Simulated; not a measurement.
# Geometry relaxation of C₂H₈BN (part 1 of 2)

- system: C₂H₈BN
- method: RKS PBE0/cc-pVDZ

The input holds or restrains some coordinates. It belongs to a series of runs on one base structure; here: pulled along the bonds that form and break, towards end B.

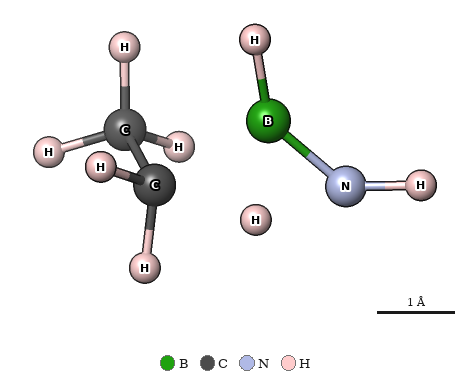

The input geometry (ball-and-stick view, seen at a tilt).

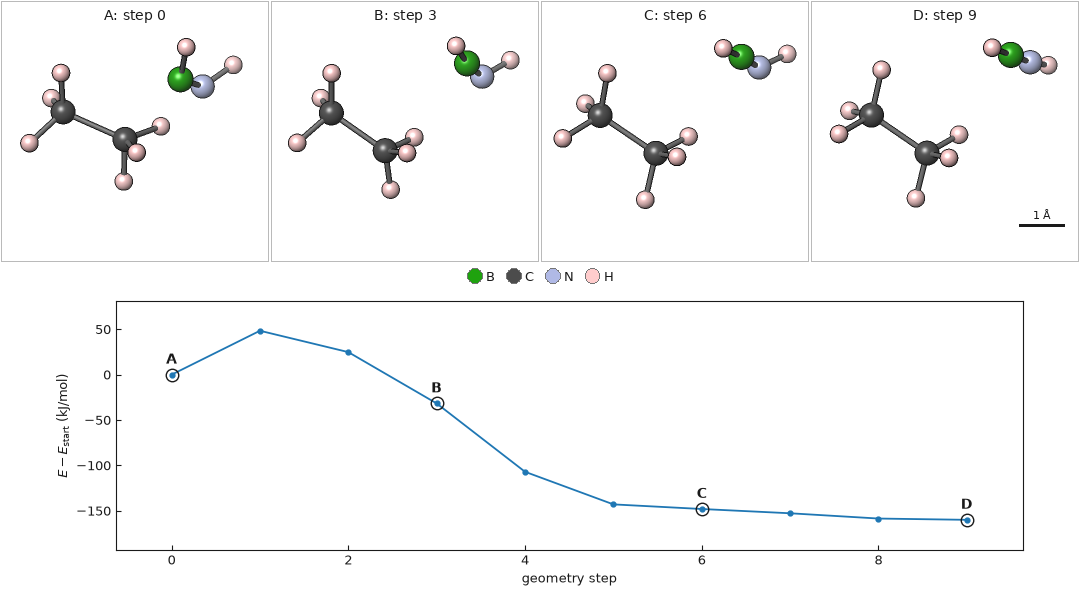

Frames of the restrained relaxation (ball-and-stick view, seen at a tilt) above the curves, on which the letters mark them (the first geometry is step 0 here and step 1 in the log).

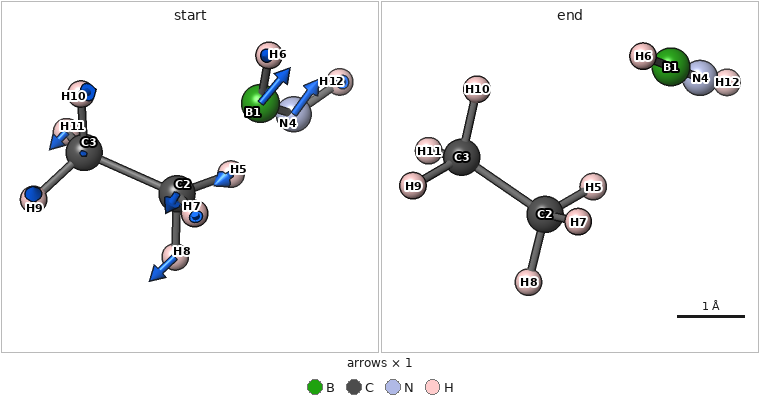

Before (left) and after (right) the restrained relaxation, at one scale (ball-and-stick view, seen at a tilt). The blue arrows give the displacements, at true length. The largest move after the best rigid fit is that of B1, 0.72 Å. Largest moves by element: B 0.72 Å, N 0.69 Å, H 0.56 Å, C 0.40 Å. Distances before and after: C2–H5 1.401 → 1.086 Å, B1–N4 1.343 → 1.239 Å, C2–H7 1.091 → 1.103 Å, N4–H12 1.005 → 0.997 Å. New bonds form: C2–H5 (1.40 → 1.09 Å). Among the angles that change: N4–B1–H6 138.7° → 179.8°, B1–N4–H12 134.1° → 175.1°, H5–C2–H8 78.2° → 107.9°. Over 9 geometry steps the energy falls by 159.9 kJ/mol. The largest force component goes from 1.1 to 0.55 eV/Å. (Atoms are counted from 1 in the order of the input.)

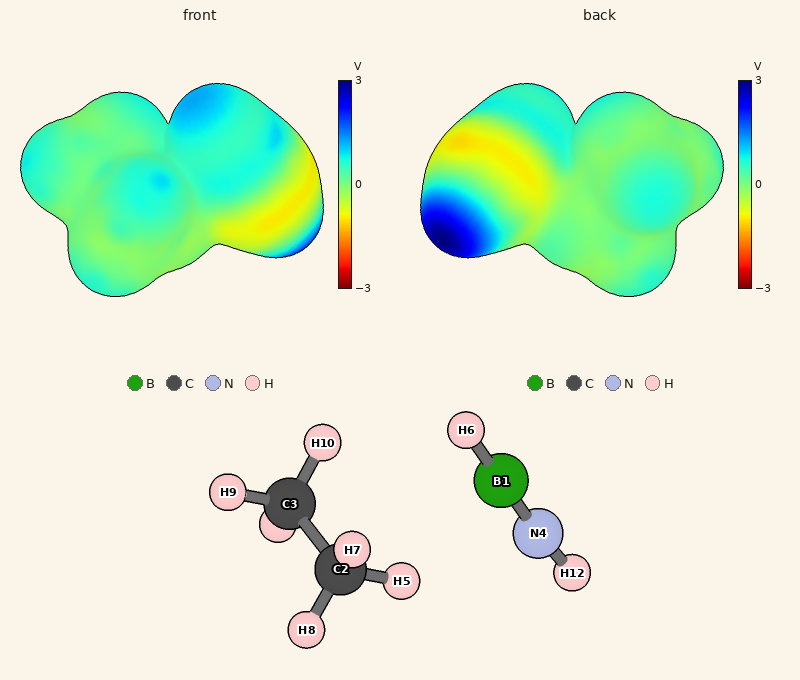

The electrostatic potential painted on the density surface at 0.004 e/bohr³, seen face on and from behind; red is negative and blue positive. The bare structure is drawn below in the same view.

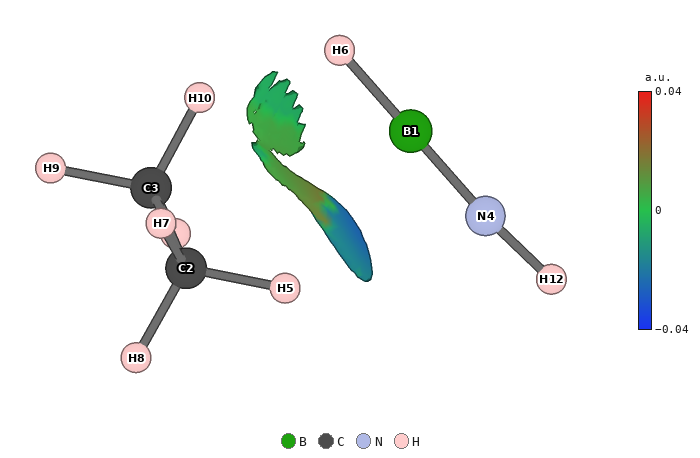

Non-covalent interaction (NCI) plot: the surface where the reduced density gradient is 0.5, for densities under 0.05 a.u., coloured by sign(λ₂)ρ; seen at a tilt. Between H10 and C3 on one side and B1 and H6 on the other: a weak, van der Waals-like contact (green)

The input and output of the run follow.

The input:
```yaml
crystal:
  periodic: [false, false, false]
  atoms:
    - { symbol: B, position_ang: [-0.5906, 0.6879, 0.9765] }
    - { symbol: C, position_ang: [0.7562, -0.1093, -0.0224] }
    - { symbol: C, position_ang: [0.1693, -1.3136, -0.7545] }
    - { symbol: "N", position_ang: [-0.8607, 1.8385, 0.3395] }
    - { symbol: H, position_ang: [0.1, 1.1077, -0.2473] }
    - { symbol: H, position_ang: [-0.9596, 0.0958, 1.9181] }
    - { symbol: H, position_ang: [1.3803, -0.4354, 0.8111] }
    - { symbol: H, position_ang: [1.4581, 0.4035, -0.6986] }
    - { symbol: H, position_ang: [0.9536, -1.9549, -1.163] }
    - { symbol: H, position_ang: [-0.4359, -1.9196, -0.0809] }
    - { symbol: H, position_ang: [-0.4651, -0.9935, -1.579] }
    - { symbol: H, position_ang: [-1.5057, 2.5928, 0.5003] }
basis:
  gaussian: { orbitals: cc-pVDZ }
hamiltonian:
  xc: pbe0
relax:
  f_tol: 0.15
  max_steps: 25
  restrain:
    - { distance: [4, 1], at: 1.07, k: 30.0 }
    - { distance: [0, 1], at: 2.9, k: 30.0 }
    - { distance: [4, 3], at: 2.32, k: 30.0 }
output:
  orbitals: {}
```

Launched with:
```bash
dft run input.yaml --threads 2 --pin off --max-ram 3072MiB --backend cpu --events-out ev --progress --plain --runs-dir out
```

Output:
```
The last accepted step is kept in [file] (removed where the run ends without a failure and the disk answers)
Engine: dft, x86_64-unknown-linux-gnu
Functional definition: PBE0
  parameter a = 0.25
  parameter kappa = 0.804
  parameter beta = 0.06672455060314922
  exchange = (1 - a)*pbe_x(kappa = kappa, mu = beta*pi^2/3) + a*exact_x
  correlation = pbe_c(beta = beta)
1029 factors; integrals over basis functions are off by at most 2.6e-4 eV
mean field evaluation 1: about -4355.0581 eV, gradient 6.1e1 eV
mean field evaluation 2: about -4346.3955 eV, gradient 8.4e1 eV
mean field evaluation 4: about -4363.4385 eV, gradient 3.9e0 eV
mean field evaluation 8: about -4363.4713 eV, gradient 5.8e-2 eV
mean field -4363.47130047 eV, -160.3546126253 hartree, gradient 3.4e-5 eV, S^2 0.000000; 0 other end points of the search recorded, 0 dependent functions left out
the calculation of the forces begins
reference -4363.47132745 eV, -160.3546136167 hartree; 16, 16 occupied and 80, 80 virtual orbitals, 1029 factors
relax step   1: F+E_penalty+E_count = -4363.47130047 eV  Δ(F+E_penalty+E_count) = +0.000e0 eV  max|allowed force component| = 1.134e0 eV/Å  E_restraint = 32.31286062 eV  max|allowed force component, restraints' pulls added| = 2.484e1 eV/Å  Δτ_max = 0.0000 Å  (25 SCF iters, accepted)
  distance H 4 - C 1 = 1.4008 Å
  distance B 0 - C 1 = 1.8567 Å
  distance H 4 - N 3 = 1.3421 Å
these checks for a lower state are left out or cut short: starts, cluster_reference, orbital_swaps, neighbouring_geometries, increment
1029 factors; integrals over basis functions are off by at most 3.5e-4 eV
mean field evaluation 16: about -4361.8018 eV, gradient 1.4e1 eV
mean field -4362.96957025 eV, -160.3361743798 hartree, gradient 6.6e-5 eV, S^2 0.000000; 0 other end points of the search recorded, 0 dependent functions left out
[... from here on the field's lines of each further geometry are left out, up to the last ...]
relax step   2: F+E_penalty+E_count = -4362.96957025 eV  Δ(F+E_penalty+E_count) = +5.017e-1 eV  max|allowed force component| = 3.651e0 eV/Å  E_restraint = 15.75601407 eV  max|allowed force component, restraints' pulls added| = 1.921e1 eV/Å  Δτ_max = 0.1950 Å  (29 SCF iters, accepted)
relax step   3: F+E_penalty+E_count = -4363.21347415 eV  Δ(F+E_penalty+E_count) = -2.439e-1 eV  max|allowed force component| = 4.276e0 eV/Å  E_restraint = 5.78723834 eV  max|allowed force component, restraints' pulls added| = 1.075e1 eV/Å  Δτ_max = 0.1950 Å  (29 SCF iters, accepted)
relax step   4: F+E_penalty+E_count = -4363.79953789 eV  Δ(F+E_penalty+E_count) = -5.861e-1 eV  max|allowed force component| = 2.707e0 eV/Å  E_restraint = 0.89273729 eV  max|allowed force component, restraints' pulls added| = 4.053e0 eV/Å  Δτ_max = 0.1949 Å  (29 SCF iters, accepted)
relax step   5: F+E_penalty+E_count = -4364.57997676 eV  Δ(F+E_penalty+E_count) = -7.804e-1 eV  max|allowed force component| = 1.508e0 eV/Å  E_restraint = 0.02698269 eV  max|allowed force component, restraints' pulls added| = 1.347e0 eV/Å  Δτ_max = 0.1949 Å  (29 SCF iters, accepted)
relax step   6: F+E_penalty+E_count = -4364.95217168 eV  Δ(F+E_penalty+E_count) = -3.722e-1 eV  max|allowed force component| = 1.191e0 eV/Å  E_restraint = 0.00871729 eV  max|allowed force component, restraints' pulls added| = 7.732e-1 eV/Å  Δτ_max = 0.1911 Å  (25 SCF iters, accepted)
relax step   7: F+E_penalty+E_count = -4365.00492504 eV  Δ(F+E_penalty+E_count) = -5.275e-2 eV  max|allowed force component| = 1.043e0 eV/Å  E_restraint = 0.01078956 eV  max|allowed force component, restraints' pulls added| = 4.401e-1 eV/Å  Δτ_max = 0.1375 Å  (25 SCF iters, accepted)
relax step   8: F+E_penalty+E_count = -4365.05375284 eV  Δ(F+E_penalty+E_count) = -4.883e-2 eV  max|allowed force component| = 6.241e-1 eV/Å  E_restraint = 0.01052990 eV  max|allowed force component, restraints' pulls added| = 3.800e-1 eV/Å  Δτ_max = 0.1638 Å  (27 SCF iters, accepted)
relax step   9: F+E_penalty+E_count = -4365.11391342 eV  Δ(F+E_penalty+E_count) = -6.016e-2 eV  max|allowed force component| = 5.349e-1 eV/Å  E_restraint = 0.00788713 eV  max|allowed force component, restraints' pulls added| = 3.475e-1 eV/Å  Δτ_max = 0.1968 Å  (28 SCF iters, accepted)
the calculation of the forces begins
reference -4365.12863463 eV, -160.4155185321 hartree; 16, 16 occupied and 80, 80 virtual orbitals, 1029 factors
relax step  10: F+E_penalty+E_count = -4365.12860678 eV  Δ(F+E_penalty+E_count) = -1.469e-2 eV  max|allowed force component| = 5.476e-1 eV/Å  E_restraint = 0.00774476 eV  max|allowed force component, restraints' pulls added| = 1.214e-1 eV/Å  Δτ_max = 0.1223 Å  (25 SCF iters, accepted)
  distance H 4 - C 1 = 1.0861 Å
  distance B 0 - C 1 = 2.9130 Å
  distance H 4 - N 3 = 2.3294 Å
1029 factors; integrals over basis functions are off by at most 5.2e-4 eV
mean field -4365.12860678 eV, -160.4155175088 hartree, gradient 5.5e-5 eV, S^2 0.000000; 1 other end points of the search recorded, 0 dependent functions left out
the calculation of the forces begins
reference -4365.12863463 eV, -160.4155185321 hartree; 16, 16 occupied and 80, 80 virtual orbitals, 1029 factors
Total energy: -4365.12863463 eV, -160.4155185321 hartree
Atom 0 at    -1.101121     0.902667     1.434115 Å, force    -0.191875     0.011323     0.235281 eV/Å
Atom 1 at     0.992491    -0.086204    -0.333556 Å, force     0.547641    -0.524692    -0.260720 eV/Å
Atom 2 at     0.221872    -1.301289    -0.827916 Å, force     0.010417     0.012916     0.002199 eV/Å
Atom 3 at    -1.324985     1.956901     0.822077 Å, force    -0.276825     0.260653     0.119869 eV/Å
Atom 4 at     0.365247     0.799163    -0.286495 Å, force    -0.086919     0.252736    -0.088810 eV/Å
Atom 5 at    -0.891072    -0.101674     2.013949 Å, force    -0.014122     0.004297     0.023102 eV/Å
Atom 6 at     1.415289    -0.255283     0.670642 Å, force    -0.019975     0.008598     0.003449 eV/Å
Atom 7 at     1.842871     0.135374    -0.999154 Å, force     0.009387    -0.006731    -0.008245 eV/Å
Atom 8 at     0.860485    -2.197190    -0.878664 Å, force     0.000352    -0.001786    -0.002273 eV/Å
Atom 9 at    -0.627834    -1.544907    -0.169525 Å, force    -0.003329     0.005438     0.001931 eV/Å
Atom 10 at    -0.189735    -1.130968    -1.835213 Å, force     0.001257    -0.007142    -0.007787 eV/Å
Atom 11 at    -1.563607     2.823310     0.389541 Å, force     0.023991    -0.015610    -0.017997 eV/Å
Dipole moment:    -0.029706     0.073565    -0.017034 e Å
```

Timing: the PBE0/cc-pVDZ relaxation behind this (12 atoms in its input) took 12 s of wall time on 2 threads of Intel Xeon 6975P-C (Granite Rapids), with a peak memory of 0.19 GiB. The host was shared, so the time is rough. The program was a development build.
